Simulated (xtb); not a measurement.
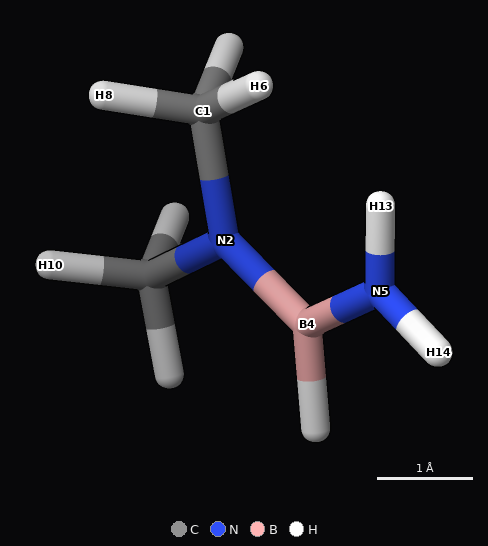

*The structure as given in the input (stick view, seen at a tilt; atoms are numbered from 1 in the order of the input).*

Bond lengths as drawn: B–H 1.17 Å, B–N 1.40 to 1.41 Å, C–H 1.09 to 1.10 Å, C–N 1.44 Å and H–N 1.00 Å.

**Frequency calculation of C$_{2}$H$_{9}$BN$_{2}$ (part 1 of 2)**

- system: C$_{2}$H$_{9}$BN$_{2}$
- method: GFN2-xTB (xtb 6.7.1)

The geometry was optimised with GFN2-xTB.

### Input (coord)
```
$coord
     -1.374322221395     -0.535302719323      2.207067832734  c
      0.380345177103     -0.402209308365      0.127291951755  n
      2.377124286689     -2.237775882259      0.386732451405  c
      0.229450546052      1.267118058345     -1.932452832304  b
     -1.707065197419      3.056688698366     -2.218028244257  n
     -2.856283242849      0.868801585797      1.997364924684  h
     -2.256862116118     -2.409268528069      2.305579255611  h
     -0.403380938563     -0.197438585501      4.007750062368  h
      3.669583572366     -2.095630683165     -1.201620150866  h
      3.441021197592     -1.926783653930      2.138905411419  h
      1.606853021031     -4.161857227831      0.446164338024  h
      1.794994153998      1.170231799936     -3.501114488355  h
     -3.145789285142      3.314428444504     -1.007545277867  h
     -1.780594440929      4.233610128783     -3.701519943872  h
$end
```

### File xcontrol
```
$chrg 0
$spin 0
$hess
   sccacc=1
$end
```

Run on 1 thread of Intel Xeon @ 2.50GHz (Skylake/Cascade Lake), 189 GiB of memory available, shared host.

Launched with:
```bash
xtb coord --hess -I xcontrol --gfn 2 | tee run.log
```

### What the program printed
```
* xtb version 6.7.1
   ID    Z sym.   atoms
    1    6 c      1, 3
    2    7 n      2, 5
    3    5 b      4
    4    1 h      6-14

           -------------------------------------------------
          |                Calculation Setup                |
           -------------------------------------------------

          program call               : xtb coord --hess -I xcontrol --gfn 2
          coordinate file            : coord
          omp threads                :                     1

           -------------------------------------------------
          |                 G F N 2 - x T B                 |
           -------------------------------------------------

      * Hamiltonian:
        H0-scaling (s, p, d)           1.850000    2.230000    2.230000
        zeta-weighting                 0.500000
      * Dispersion:
        s8                             2.700000
        a1                             0.520000
        a2                             5.000000
        s9                             5.000000
      * Repulsion:
        kExp                           1.500000    1.000000
        rExp                           1.000000
      * Coulomb:
        alpha                          2.000000
        third order                    shell-resolved
        anisotropic                    true
        a3                             3.000000
        a5                             4.000000
        cn-shift                       1.200000
        cn-exp                         4.000000
        max-rad                        5.000000

          ...................................................
          :                      SETUP                      :
          :.................................................:
          :  # basis functions                  29          :
          :  # atomic orbitals                  29          :
          :  # shells                           19          :
          :  # electrons                        30          :
          :  max. iterations                   250          :
          :  Hamiltonian                  GFN2-xTB          :
          :  restarted?                      false          :
          :  GBSA solvation                  false          :
          :  PC potential                    false          :
          :  electronic temp.          300.0000000     K    :
          :  accuracy                    1.0000000          :
          :  -> integral cutoff          0.2500000E+02      :
          :  -> integral neglect         0.1000000E-07      :
          :  -> SCF convergence          0.1000000E-05 Eh   :
          :  -> wf. convergence          0.1000000E-03 e    :
          :  Broyden damping             0.4000000          :
          :  net charge                          0          :
          :  unpaired electrons                  0          :
          ...................................................

 iter      E             dE          RMSdq      gap      omega  full diag
   1    -16.1112056 -0.161112E+02  0.558E+00    6.90       0.0  T
   2    -16.1974886 -0.862830E-01  0.361E+00    5.35       1.0  T
   3    -16.1962718  0.121678E-02  0.158E+00    6.57       1.0  T
   4    -16.2076471 -0.113753E-01  0.596E-01    5.83       1.0  T
   5    -16.2104451 -0.279797E-02  0.246E-01    6.18       1.0  T
   6    -16.2109549 -0.509779E-03  0.524E-02    6.04       1.0  T
   7    -16.2109769 -0.220571E-04  0.124E-02    6.05       2.2  T
   8    -16.2109770 -0.105755E-06  0.406E-03    6.06       6.6  T
   9    -16.2109770 -0.129989E-07  0.679E-04    6.06      39.4  T
  10    -16.2109770  0.373369E-09  0.260E-04    6.06     102.7  T

   *** convergence criteria satisfied after 10 iterations ***

         #    Occupation            Energy/Eh            Energy/eV
      -------------------------------------------------------------
         1        2.0000           -0.6216042             -16.9147
       ...           ...                  ...                  ...
         9        2.0000           -0.4765169             -12.9667
        10        2.0000           -0.4640481             -12.6274
        11        2.0000           -0.4469743             -12.1628
        12        2.0000           -0.4298841             -11.6977
        13        2.0000           -0.4011907             -10.9170
        14        2.0000           -0.3952894             -10.7564
        15        2.0000           -0.3400732              -9.2539 (HOMO)
        16                         -0.1175402              -3.1984 (LUMO)
        17                          0.0526947               1.4339
        18                          0.0725669               1.9746
        19                          0.1213815               3.3030
        20                          0.1469060               3.9975
       ...                                ...                  ...
        29                          0.5496042              14.9555
      -------------------------------------------------------------
                  HL-Gap            0.2225330 Eh            6.0554 eV
             Fermi-level           -0.2288067 Eh           -6.2261 eV

 SCC (total)                   0 d,  0 h,  0 min,  0.015 sec
 SCC setup                      ...        0 min,  0.000 sec (  1.039%)
 Dispersion                     ...        0 min,  0.000 sec (  0.706%)
 classical contributions        ...        0 min,  0.000 sec (  0.260%)
 integral evaluation            ...        0 min,  0.002 sec ( 11.664%)
 iterations                     ...        0 min,  0.007 sec ( 48.336%)
 molecular gradient             ...        0 min,  0.006 sec ( 36.243%)
 printout                       ...        0 min,  0.000 sec (  1.586%)

         :::::::::::::::::::::::::::::::::::::::::::::::::::::
         ::                     SUMMARY                     ::
         :::::::::::::::::::::::::::::::::::::::::::::::::::::
         :: total energy             -15.996994416962 Eh    ::
         :: gradient norm              0.000082605399 Eh/a0 ::
         :: HOMO-LUMO gap              6.055430550866 eV    ::
         ::.................................................::
         :: SCC energy               -16.210964453243 Eh    ::
         :: -> isotropic ES            0.039447725916 Eh    ::
         :: -> anisotropic ES          0.009709526910 Eh    ::
         :: -> anisotropic XC          0.009171760318 Eh    ::
         :: -> dispersion             -0.007061062291 Eh    ::
         :: repulsion energy           0.213970036281 Eh    ::
         :: add. restraining           0.000000000000 Eh    ::
         :: total charge              -0.000000000000 e     ::
         :::::::::::::::::::::::::::::::::::::::::::::::::::::

           -------------------------------------------------
          |                Numerical Hessian                |
           -------------------------------------------------
step length          :   0.00500
SCC accuracy         :   1.00000
Hessian scale factor :   1.00000
frozen atoms in %    :   0.00000    0
RMS gradient         :   0.00008
estimated CPU  time      0.01 min

writing file <hessian>.

 projected vibrational frequencies (cm⁻¹)
eigval :       -0.00    -0.00    -0.00    -0.00     0.00     0.00
eigval :       80.52   166.00   198.34   276.44   282.92   395.36
eigval :      409.29   471.18   475.21   769.22   797.99   917.48
eigval :     1049.77  1062.90  1097.22  1107.75  1135.62  1218.90
eigval :     1273.13  1410.44  1417.37  1461.09  1477.79  1486.86
eigval :     1497.75  1516.06  1555.54  2596.29  2885.15  2887.14
eigval :     2915.09  2924.85  3047.64  3048.26  3511.50  3559.56
           -------------------------------------------------
          |                Property Printout                |
           -------------------------------------------------

    * Orbital Energies and Occupations

         #    Occupation            Energy/Eh            Energy/eV
      -------------------------------------------------------------
         1        2.0000           -0.6216038             -16.9147
       ...           ...                  ...                  ...
         3        2.0000           -0.5758330             -15.6692
         4        2.0000           -0.5539542             -15.0739
         5        2.0000           -0.5193911             -14.1334
         6        2.0000           -0.5067166             -13.7885
         7        2.0000           -0.5060834             -13.7712
         8        2.0000           -0.4986090             -13.5678
         9        2.0000           -0.4765147             -12.9666
        10        2.0000           -0.4640479             -12.6274
        11        2.0000           -0.4469741             -12.1628
        12        2.0000           -0.4298827             -11.6977
        13        2.0000           -0.4011882             -10.9169
        14        2.0000           -0.3952867             -10.7563
        15        2.0000           -0.3400725              -9.2538 (HOMO)
        16                         -0.1175348              -3.1983 (LUMO)
        17                          0.0526966               1.4339
        18                          0.0725684               1.9747
        19                          0.1213822               3.3030
        20                          0.1469066               3.9975
        21                          0.1847896               5.0284
        22                          0.2046429               5.5686
        23                          0.2114802               5.7547
        24                          0.2139881               5.8229
        25                          0.2354777               6.4077
        26                          0.2751121               7.4862
       ...                                ...                  ...
        29                          0.5496082              14.9556
      -------------------------------------------------------------
                  HL-Gap            0.2225377 Eh            6.0556 eV
             Fermi-level           -0.2288037 Eh           -6.2261 eV

     #   Z          covCN         q      C6AA      α(0)
     1   6 c        3.704    -0.036    21.365     6.608
     2   7 n        2.656    -0.175    24.794     7.395
     3   6 c        3.707    -0.038    21.402     6.613
     4   5 b        2.627     0.251    18.000     7.170
     5   7 n        2.562    -0.354    29.156     8.019
     6   1 h        0.925     0.041     2.439     2.442
     7   1 h        0.924     0.027     2.628     2.535
     8   1 h        0.924     0.027     2.624     2.533
     9   1 h        0.925     0.045     2.384     2.414
    10   1 h        0.924     0.027     2.623     2.533
    11   1 h        0.924     0.027     2.624     2.533
    12   1 h        0.938    -0.128     6.660     4.035
    13   1 h        0.860     0.140     1.472     1.900
    14   1 h        0.861     0.146     1.431     1.874

 Mol. C6AA /au·bohr⁶  :       1471.812905
 Mol. C8AA /au·bohr⁸  :      30813.941166
 Mol. α(0) /au        :         58.605701

Wiberg/Mayer (AO) data.
largest (>0.10) Wiberg bond orders for each atom

 ---------------------------------------------------------------------------
     #   Z sym  total        # sym  WBO       # sym  WBO       # sym  WBO
```
